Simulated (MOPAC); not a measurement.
# CH4N2S (SMILES NC(N)=S) at PM6-DH+

What is the vertical ionisation energy of CH4N2S at PM6-DH+? 

Program for the calculation: MOPAC 23.2.5.

3 further runs of the same task are left out: 3 set aside as unsound or not needed.

### Step 1. Starting point

CH4N2S has 8 atoms, charge 0, and is taken as a singlet. As SMILES, `NC(N)=S`. The shape was relaxed beforehand at PM6-DH+. This is one conformer, not always the lowest.

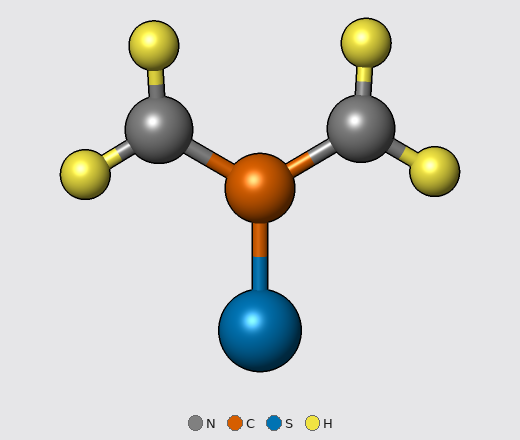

Viewed from a chosen angle; nitrogen grey, carbon orange, sulfur blue, hydrogen yellow.

### Step 2. Vibrational wavenumbers at PM6-DH+

File ch4n2s.mop:

```
pm6-dh+ charge=0 force thermo aux(precision=6) t=10m threads=1
job CH4N2S

N      0.094341 +1     1.170572 +1    -0.327318 +1
C     -0.198939 +1    -0.174667 +1    -0.335945 +1
N      0.164339 +1    -0.948392 +1     0.743475 +1
S     -0.988901 +1    -0.862394 +1    -1.645332 +1
H     -0.232629 +1     1.746287 +1    -1.095934 +1
H      0.489441 +1     1.654130 +1     0.459475 +1
H      0.003331 +1    -1.949172 +1     0.703124 +1
H      0.710569 +1    -0.612202 +1     1.516523 +1
```

Launch:

```console
$ mopac ch4n2s.mop
```

ch4n2s.out:

```text
MOPAC v23.2.5
PM6-DH+ CALCULATION RESULTS
[...]
           Empirical Formula: C H4 N2 S  =     8 atoms
      MOLECULAR POINT GROUP   :   C2v
[...]
 DIPOLE           X         Y         Z       TOTAL
 POINT-CHG.    -3.007     5.126     0.000     5.943
 HYBRID         0.181    -0.309    -0.000     0.358
 SUM           -2.826     4.817    -0.000     5.585
          GRADIENT NORM =   0.09201
[...]
          ZERO POINT ENERGY      33.198 KCAL/MOL
[...]
 FREQUENCY           244.32         N 1 -- H 6         +24.2% ( 86.8%)      0.7%
[...]
 FREQUENCY           329.78         N 1 -- C 2         +13.7% (175.5%)      0.3%
[...]
 FREQUENCY          2780.05         N 3 -- H 7         +46.5% ( 68.4%)     98.9%
[...]
 FREQUENCY          2782.54         N 1 -- H 5         +47.6% ( 69.4%)     99.1%
[...]
 FREQUENCY          2807.18         N 3 -- H 8         +45.7% ( 68.9%)     99.2%
[...]
 FREQUENCY          2816.24         N 1 -- H 6         +47.1% ( 69.6%)     99.3%
[...]
   TEMP. (K)   PARTITION FUNCTION   H.O.F.    ENTHALPY  HEAT CAPACITY ENTROPY
                                   KCAL/MOL   CAL/MOLE    CAL/K/MOL  CAL/K/MOL
 298.00  VIB.     0.3326D+01                  1433.9515    11.5010     7.2000
         ROT.     0.3287D+05                   888.2803     2.9808    23.6483
         INT.     0.1093D+06                  2322.2318    14.4818    30.8483
         TRA.     0.6420D+27                  1480.4672     4.9680    38.9023
         TOT.                        5.215    3802.6990    19.4498    69.7506
 200.00  VIB.     0.1617D+01                   500.0432     7.3446     3.4548
         ROT.     0.1807D+05                   596.1613     2.9808    22.4596
[...]
           FORCE CONSTANT IN CARTESIAN COORDINATES (Millidynes/A)
    ATOM   CHEMICAL       X               Y               Z
   NUMBER   SYMBOL  FORCE CONSTANT  FORCE CONSTANT  FORCE CONSTANT
      1       N       10.843179        7.955345        0.303104
      2       C       10.700805        9.310724        1.596960
      3       N        8.648659       10.149869        0.303101
      4       S        1.644113        3.859254        0.187569
      5       H        1.972208        3.391611        0.129544
      6       H        2.170555        3.261087        0.080681
      7       H        4.333339        1.030477        0.129547
      8       H        1.620295        3.811347        0.080680
[...]
 * JOB ENDED NORMALLY *
[...]
```

It took 0.14 s on 1 thread of Arm Neoverse N1, shared host.

### Step 3. The doublet cation: the energy at PM6-DH+

File calc.mop:

```
PM6-DH+ CHARGE=1 UHF 1SCF DISP AUX(PRECISION=6) T=10M THREADS=1
PM6-DH+ energy

N 0.094341 1 1.170572 1 -0.327318 1
C -0.198939 1 -0.174667 1 -0.335945 1
N 0.164339 1 -0.948392 1 0.743475 1
S -0.988901 1 -0.862394 1 -1.645332 1
H -0.232629 1 1.746287 1 -1.095934 1
H 0.489441 1 1.654130 1 0.459475 1
H 0.003331 1 -1.949172 1 0.703124 1
H 0.710569 1 -0.612202 1 1.516523 1
```

Launch:

```console
$ mopac calc.mop
```

calc.out:

```text
MOPAC v23.2.5
PM6-DH+ CALCULATION RESULTS
[...]
           Empirical Formula: C H4 N2 S  =     8 atoms
      MOLECULAR POINT GROUP   :   C2v
[...]
     SCF FIELD WAS ACHIEVED
[...]
                              SUM =        197.66894 KCAL/MOL = FINAL HEAT OF FORMATION
          TOTAL ENERGY            =       -702.37870 EV
          ELECTRONIC ENERGY       =      -2179.66925 EV
          CORE-CORE REPULSION     =       1477.29056 EV
          COSMO AREA              =        105.77 SQUARE ANGSTROMS
          COSMO VOLUME            =         90.56 CUBIC ANGSTROMS
          IONIZATION POTENTIAL    =         14.672860 EV
          ALPHA SOMO LUMO (EV)    =        -15.101 -5.966
          BETA  SOMO LUMO (EV)    =        -14.673 -7.992
          NO. OF ALPHA ELECTRONS  =         12
          NO. OF BETA  ELECTRONS  =         11
          MOLECULAR WEIGHT        =         76.1160         POINT GROUP:  C2v
[...]
                             CARTESIAN COORDINATES
   1    N        0.094341000     1.170572000    -0.327318000
   2    C       -0.198939000    -0.174667000    -0.335945000
   3    N        0.164339000    -0.948392000     0.743475000
   4    S       -0.988901000    -0.862394000    -1.645332000
   5    H       -0.232629000     1.746287000    -1.095934000
   6    H        0.489441000     1.654130000     0.459475000
   7    H        0.003331000    -1.949172000     0.703124000
   8    H        0.710569000    -0.612202000     1.516523000
           Empirical Formula: C H4 N2 S  =     8 atoms
      MOLECULAR POINT GROUP   :   C2v
[...]
              NET ATOMIC CHARGES AND DIPOLE CONTRIBUTIONS
  ATOM NO.   TYPE          CHARGE      No. of ELECS.   s-Pop       p-Pop       d-Pop
    1          N          -0.390972        5.3910     1.44098     3.94999
    2          C           0.314204        3.6858     1.11354     2.57226
    3          N          -0.390956        5.3910     1.44098     3.94997
    4          S           0.262773        5.7372     1.96493     3.62591     0.14639
    5          H           0.303124        0.6969     0.69688
    6          H           0.299351        0.7006     0.70065
    7          H           0.303156        0.6968     0.69684
    8          H           0.299320        0.7007     0.70068
 DIPOLE           X         Y         Z       TOTAL
 POINT-CHG.     1.218     1.061     2.019     2.585
 HYBRID        -0.267    -0.233    -0.443     0.568
 SUM            0.951     0.828     1.576     2.018
[...]
                    (S**2)  =    0.762010
[...]
 * JOB ENDED NORMALLY *
[...]
```

It took 0.36 s on 1 thread of Arm Neoverse N1, shared host.

### Step 4. Summary of results

Level: PM6-DH+.

| quantity | value |
| --- | --- |
| run 2, PM6-DH+: heat of formation | 5.2 kcal/mol |
| run 2, PM6-DH+: lowest harmonic wavenumber | 244 cm⁻¹ |
| run 2, PM6-DH+: highest harmonic wavenumber | 2816 cm⁻¹ |
| run 2, PM6-DH+: zero-point energy | 138.9 kJ/mol |
| doublet cation: total energy | -25.81194 Eh |
| doublet cation: HOMO energy (over α and β) | -14.67 eV |
| doublet cation: LUMO energy (over α and β) | -7.99 eV |
| doublet cation: dispersion energy | -1.20 kJ/mol |
| doublet cation: heat of formation | 197.7 kcal/mol |
| doublet cation: ⟨S²⟩ | 0.762 |
| vertical ionisation energy (to the doublet cation) | 8.346 eV |

The vertical ionisation energy comes to 8.35 eV (805 kJ/mol). All 18 modes (run 2, PM6-DH+) are real, so the shape is a minimum at this level.
